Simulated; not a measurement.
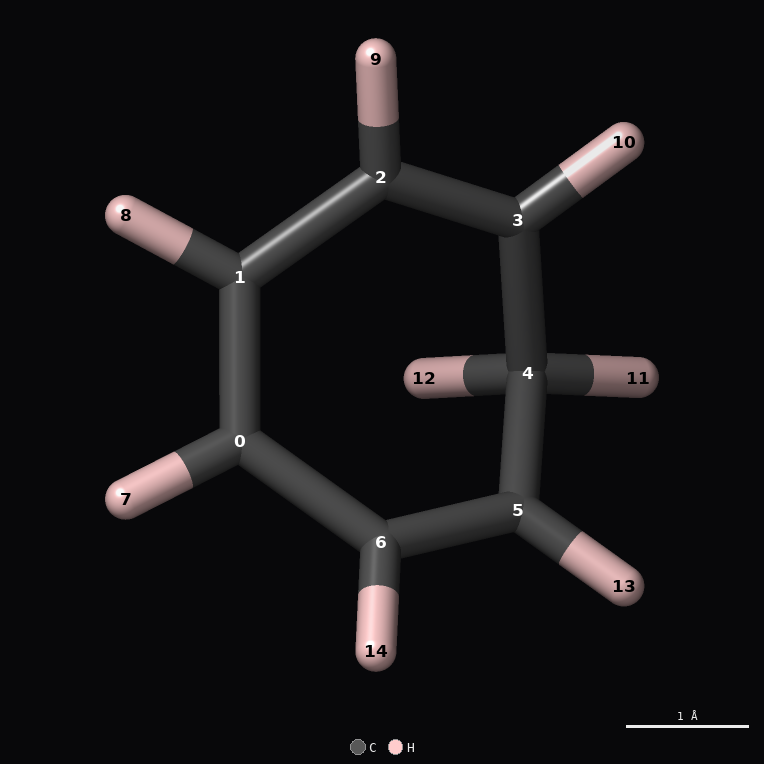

Starting geometry of the run. Atoms are numbered from 0, in the order of the input.

Input:

```yaml
crystal:
  periodic: [false, false, false]
  atoms:
    - {symbol: C, position_ang: [-0.835197, -0.078972, 1.392545]}
    - {symbol: C, position_ang: [0.472553, -0.428561, 1.495373]}
    - {symbol: C, position_ang: [1.333742, -0.768469, 0.397361]}
    - {symbol: C, position_ang: [1.245584, -0.250035, -0.838597]}
    - {symbol: C, position_ang: [0.327974, 0.892107, -1.137989]}
    - {symbol: C, position_ang: [-1.067834, 0.368684, -1.020454]}
    - {symbol: C, position_ang: [-1.580755, 0.010867, 0.168265]}
    - {symbol: H, position_ang: [-1.400966, 0.003716, 2.316422]}
    - {symbol: H, position_ang: [0.863107, -0.601104, 2.494463]}
    - {symbol: H, position_ang: [2.094284, -1.520155, 0.591487]}
    - {symbol: H, position_ang: [1.859865, -0.655013, -1.636927]}
    - {symbol: H, position_ang: [0.516286, 1.304881, -2.128944]}
    - {symbol: H, position_ang: [0.482423, 1.687257, -0.397904]}
    - {symbol: H, position_ang: [-1.678178, 0.291339, -1.914985]}
    - {symbol: H, position_ang: [-2.632888, -0.256532, 0.219875]}
basis:
  gaussian: {orbitals: "6-31G*"}
hamiltonian: {xc: {name: BLYP}, dispersion: d3bjatm}
md: {timestep: 2 fs, n_steps: 30, ensemble: nve, temperature: 500, initial_velocities: maxwell_boltzmann, seed: 265}
```

It was started with:

```sh
dft run in.yaml --threads 2 --pin off --events-out ev --progress --plain --max-ram 32768MiB --backend cpu
```

Output (its end):

```
mean field -7383.75029842 eV, -271.3478185813 hartree, gradient 2.0e-5 eV, S^2 0.000000; 1 other end points of the search recorded, 0 dependent functions left out
the calculation of the forces begins
reference -7383.75060820 eV, -271.3478299654 hartree; 25, 25 occupied and 96, 96 virtual orbitals, 1497 factors
md step    30: t =    60.00 fs  T =   253.1 K  F+E_penalty+E_count = -7384.59109252 eV  E_kin = 0.425295 eV  conserved = -7384.16579743 eV  (53 SCF iters, 5 dispersion substeps)
Total energy: -7384.59140229 eV, -271.3787285784 hartree
Atom 0 at    -0.809827    -0.075632     1.391030 Å, force    -0.107893    -0.790508    -1.146871 eV/Å
Atom 1 at     0.498201    -0.520766     1.549592 Å, force    -1.045044     1.093357    -1.626960 eV/Å
Atom 2 at     1.384115    -0.802660     0.454407 Å, force     0.228195     0.349858    -0.914040 eV/Å
Atom 3 at     1.206521    -0.236316    -0.792073 Å, force     0.786388     0.179497    -0.578896 eV/Å
Atom 4 at     0.295929     0.935503    -1.234807 Å, force     0.462492    -0.827761     3.395134 eV/Å
Atom 5 at    -1.077637     0.368079    -1.069807 Å, force    -1.866377     0.383398    -0.091627 eV/Å
Atom 6 at    -1.597515     0.042950     0.163553 Å, force     0.787740    -0.053256     0.095567 eV/Å
Atom 7 at    -1.441723    -0.121883     2.250599 Å, force    -0.302745     0.386232     1.135260 eV/Å
Atom 8 at     0.849238    -0.484206     2.533304 Å, force     0.772126    -0.660837     1.810805 eV/Å
Atom 9 at     2.266380    -1.492036     0.575498 Å, force    -0.826087     0.512464     0.069316 eV/Å
Atom 10 at     1.885091    -0.524314    -1.595515 Å, force     0.178643    -0.477849    -0.080064 eV/Å
Atom 11 at     0.540155     1.245326    -2.223156 Å, force     0.204052     0.484417    -0.978930 eV/Å
Atom 12 at     0.443412     1.753410    -0.444509 Å, force    -0.134605    -0.347028    -1.059548 eV/Å
Atom 13 at    -1.803368     0.420167    -1.918352 Å, force     0.586109    -0.218979     0.288900 eV/Å
Atom 14 at    -2.679571    -0.131412     0.301378 Å, force     0.277005    -0.013004    -0.318046 eV/Å
Dipole moment:     0.019396     0.043080    -0.068770 e Å
```

Self-consistency was reached.

Run time: the run behind this (15 atoms in its input) needed 73 s of wall time on 2 threads of AMD EPYC 7R13. The host was shared with other jobs. The program was a development build.
